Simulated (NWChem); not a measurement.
# CH5NSi: single-point calculation

CH5NSi, SMILES C[Si]N, computed with HF/3-21G, RHF (NWChem 7.3.0).

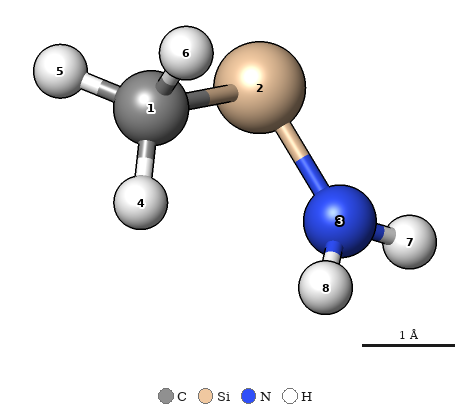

*The structure (ball-and-stick view, seen at a tilt; atoms are numbered from 1 in the order of the input).*

Bond lengths as drawn: C–H 1.09 to 1.10 Å, C–Si 1.90 Å, H–N 1.01 Å and N–Si 1.71 Å.

### Input
```
START run
memory total 2200 mb

GEOMETRY units angstrom noautosym nocenter noautoz
   C     -0.671510     0.831810    -0.545120
   Si     0.952290     0.660910     0.434680
   N      0.920690    -1.027290     0.697680
   H     -1.037910    -0.094690    -0.997320
   H     -0.574010     1.590510    -1.327120
   H     -1.442910     1.202110     0.142880
   H      1.639690    -1.494790     1.227070
   H      0.213690    -1.668590     0.367280
END

BASIS spherical bse
   * library 3-21G
END

SCF
   thresh 1e-08
   maxiter 80
   noprint "final vectors analysis"
END

TASK scf energy
```

Launch command:
```bash
nwchem run.nw > run.out
```

### Log
```
Northwest Computational Chemistry Package (NWChem) 7.3.0
             --------------------------------------------------------

           Job information
           ---------------

    nwchem branch   = 7.3.0
    use scalapack   = T
    input           = run.nw
    prefix          = run.
    data base       = ./run.db
    status          = startup
    nproc           =        1

           Memory information
           ------------------

    heap     =     72089596 doubles =      550.0 Mbytes
    stack    =     72089601 doubles =      550.0 Mbytes
    global   =    144179200 doubles =     1100.0 Mbytes (distinct from heap & stack)
    total    =    288358397 doubles =     2200.0 Mbytes
    verify   = yes
    hardfail = no

           Directory information
           ---------------------

  0 permanent = .
  0 scratch   = .

                                NWChem Input Module
                                -------------------

 Scaling coordinates for geometry "geometry" by  1.889725989
 (inverse scale =  0.529177249)

                             Geometry "geometry" -> ""
                             -------------------------

 Output coordinates in angstroms (scale by  1.889725989 to convert to a.u.)

  No.       Tag          Charge          X              Y              Z
 ---- ---------------- ---------- -------------- -------------- --------------
    1 C                    6.0000    -0.67151000     0.83181000    -0.54512000
    2 Si                  14.0000     0.95229000     0.66091000     0.43468000
    3 N                    7.0000     0.92069000    -1.02729000     0.69768000
    4 H                    1.0000    -1.03791000    -0.09469000    -0.99732000
    5 H                    1.0000    -0.57401000     1.59051000    -1.32712000
    6 H                    1.0000    -1.44291000     1.20211000     0.14288000
    7 H                    1.0000     1.63969000    -1.49479000     1.22707000
    8 H                    1.0000     0.21369000    -1.66859000     0.36728000

      Atomic Mass
      -----------

      C                 12.000000
      Si                27.976930
      N                 14.003070
      H                  1.007825

 Effective nuclear repulsion energy (a.u.)     100.3691237478

            Nuclear Dipole moment (a.u.)
            ----------------------------
        X                 Y               Z
 ---------------- ---------------- ----------------
    27.4886723258    12.4478518539    13.4385029089

            XYZ format geometry
            -------------------
     8
 geometry
 C                    -0.67151000     0.83181000    -0.54512000
 Si                    0.95229000     0.66091000     0.43468000
 N                     0.92069000    -1.02729000     0.69768000
 H                    -1.03791000    -0.09469000    -0.99732000
 H                    -0.57401000     1.59051000    -1.32712000
 H                    -1.44291000     1.20211000     0.14288000
 H                     1.63969000    -1.49479000     1.22707000
 H                     0.21369000    -1.66859000     0.36728000

 ==============================================================================
                                internuclear distances
 ------------------------------------------------------------------------------
       center one      |      center two      | atomic units |  angstroms
 ------------------------------------------------------------------------------
    2 Si               |   1 C                |     3.59840  |     1.90419
    3 N                |   2 Si               |     3.22927  |     1.70886
    4 H                |   1 C                |     2.06762  |     1.09414
    5 H                |   1 C                |     2.06720  |     1.09392
    6 H                |   1 C                |     2.07485  |     1.09796
    7 H                |   3 N                |     1.90457  |     1.00785
    8 H                |   3 N                |     1.90879  |     1.01009
 ------------------------------------------------------------------------------
                         number of included internuclear distances:          7
 ==============================================================================

 ==============================================================================
                                 internuclear angles
 ------------------------------------------------------------------------------
        center 1       |       center 2       |       center 3       |  degrees
 ------------------------------------------------------------------------------
    2 Si               |   1 C                |   4 H                |   114.98
    2 Si               |   1 C                |   5 H                |   110.74
    2 Si               |   1 C                |   6 H                |   107.88
    4 H                |   1 C                |   5 H                |   108.77
    4 H                |   1 C                |   6 H                |   108.02
    5 H                |   1 C                |   6 H                |   106.06
    1 C                |   2 Si               |   3 N                |    98.75
    2 Si               |   3 N                |   7 H                |   121.73
    2 Si               |   3 N                |   8 H                |   126.14
    7 H                |   3 N                |   8 H                |   112.13
 ------------------------------------------------------------------------------
                            number of included internuclear angles:         10
 ==============================================================================

 Summary of "ao basis" -> "" (spherical)
 ------------------------------------------------------------------------------
       Tag                 Description            Shells   Functions and Types
 ---------------- ------------------------------  ------  ---------------------
 *                           3-21G                    on all atoms

                      Basis "ao basis" -> "ao basis" (spherical)
                      -----
  [basis functions not shown]

 Summary of "ao basis" -> "ao basis" (spherical)
 ------------------------------------------------------------------------------
       Tag                 Description            Shells   Functions and Types
 ---------------- ------------------------------  ------  ---------------------
 C                           3-21G                   5        9   3s2p
 Si                          3-21G                   7       13   4s3p
 N                           3-21G                   5        9   3s2p
 H                           3-21G                   2        2   2s

                                 NWChem SCF Module
                                 -----------------

  ao basis        = "ao basis"
  functions       =    41
  atoms           =     8
  closed shells   =    16
  open shells     =     0
  charge          =   0.00
  wavefunction    = RHF
  input vectors   = atomic
  output vectors  = ./run.movecs
  use symmetry    = F
  symmetry adapt  = F

 Summary of "ao basis" -> "ao basis" (spherical)
 ------------------------------------------------------------------------------
       Tag                 Description            Shells   Functions and Types
 ---------------- ------------------------------  ------  ---------------------
 C                           3-21G                   5        9   3s2p
 Si                          3-21G                   7       13   4s3p
 N                           3-21G                   5        9   3s2p
 H                           3-21G                   2        2   2s

 Forming initial guess at       0.0s

      Superposition of Atomic Density Guess
      -------------------------------------

 Sum of atomic energies:        -381.29133431

      Non-variational initial energy
      ------------------------------

 Total energy =    -382.616285
 1-e energy   =    -724.097199
 2-e energy   =     241.111791
 HOMO         =      -0.221119
 LUMO         =      -0.012365

 Starting SCF solution at       0.0s

 ----------------------------------------------
         Quadratically convergent ROHF

 Convergence threshold     :          1.000E-08
 Maximum no. of iterations :           80
 Final Fock-matrix accuracy:          1.000E-10
 ----------------------------------------------

              iter       energy          gnorm     gmax       time
             ----- ------------------- --------- --------- --------
                 1     -382.0879222618  6.97D-01  1.91D-01      0.1
                 2     -382.1168711295  2.01D-01  5.51D-02      0.2
                 3     -382.1209141770  1.11D-02  3.74D-03      0.3
                 4     -382.1209393545  3.45D-05  1.48D-05      0.5
                 5     -382.1209393547  3.67D-10  1.08D-10      0.8

       Final RHF  results
       ------------------

         Total SCF energy =   -382.120939354695
      One-electron energy =   -726.566696110667
      Two-electron energy =    244.076633008180
 Nuclear repulsion energy =    100.369123747792

        Time for solution =      0.8s

             Final eigenvalues
             -----------------

              1
    1  -68.2900
    2  -15.4666
    3  -11.1371
    4   -6.0901
    5   -4.1834
    6   -4.1830
    7   -4.1812
    8   -1.1333
    9   -0.9349
   10   -0.6689
   11   -0.6584
   12   -0.5485
   13   -0.5428
   14   -0.4686
   15   -0.4160
   16   -0.3039
   17    0.0897
   18    0.1910
   19    0.2510
   20    0.2984
   21    0.3230
   22    0.3460
   23    0.3529
   24    0.3888
   25    0.5081
   26    0.5525

 center of mass
 --------------
 x =   0.96907257 y =   0.43602173 z =   0.47379703

 moments of inertia (a.u.)
 ------------------
         205.840953666429          52.569852833049         -75.313909008602
          52.569852833049         177.884650782006          54.207565371708
         -75.313909008602          54.207565371708         266.526607522213

  Mulliken analysis of the total density
  --------------------------------------

    Atom       Charge   Shell Charges
 -----------   ------   -------------------------------------------------------
    1 C    6     7.11   1.99  0.34  1.60  1.22  1.97
    2 Si  14    13.10   2.00  1.98  5.86  0.74  1.10  0.88  0.54
    3 N    7     8.09   1.99  0.36  1.82  1.33  2.59
    4 H    1     0.80   0.46  0.34
    5 H    1     0.78   0.46  0.33
    6 H    1     0.79   0.45  0.33
    7 H    1     0.66   0.44  0.22
    8 H    1     0.67   0.44  0.23

       Multipole analysis of the density wrt the origin
       ------------------------------------------------

     L   x y z        total         open         nuclear
     -   - - -        -----         ----         -------
     0   0 0 0     -0.000000      0.000000     32.000000

     1   1 0 0     -0.322634      0.000000     27.488672
     1   0 1 0     -0.794466      0.000000     12.447852
     1   0 0 1     -0.045243      0.000000     13.438503

     2   2 0 0    -21.718862      0.000000     98.412150
     2   1 1 0     -2.608610      0.000000    -23.274800
     2   1 0 1     -0.883946      0.000000     57.741160
     2   0 2 0    -19.753697      0.000000     95.191345
     2   0 1 1     -1.503255      0.000000    -28.594690
     2   0 0 2    -19.826055      0.000000     43.754091

 Task  times  cpu:        0.8s     wall:        0.8s
 Total times  cpu:        0.8s     wall:        0.8s
```

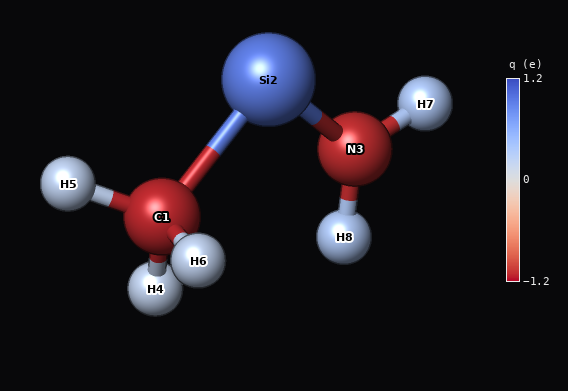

*Mulliken charges, as the colour of each atom (ball-and-stick view, seen at a tilt; atoms are numbered from 1 in the order of the input).*

By element: C −1.11, Si +0.90, N −1.09 and H +0.20 to +0.34 e.

### Key numbers

```json
{"quantity": "outcome", "value": "converged"}
{"quantity": "total energy", "value": "−382.120939 hartree"}
{"quantity": "basis functions", "value": "41"}
{"quantity": "dipole moment", "value": "2.18 D"}
{"quantity": "hardware", "value": "1 thread of Intel Xeon (Granite Rapids), 16 GiB of memory available, shared host"}
{"quantity": "wall time", "value": "1.3 s"}
{"quantity": "peak memory", "value": "0.099 GiB"}
```
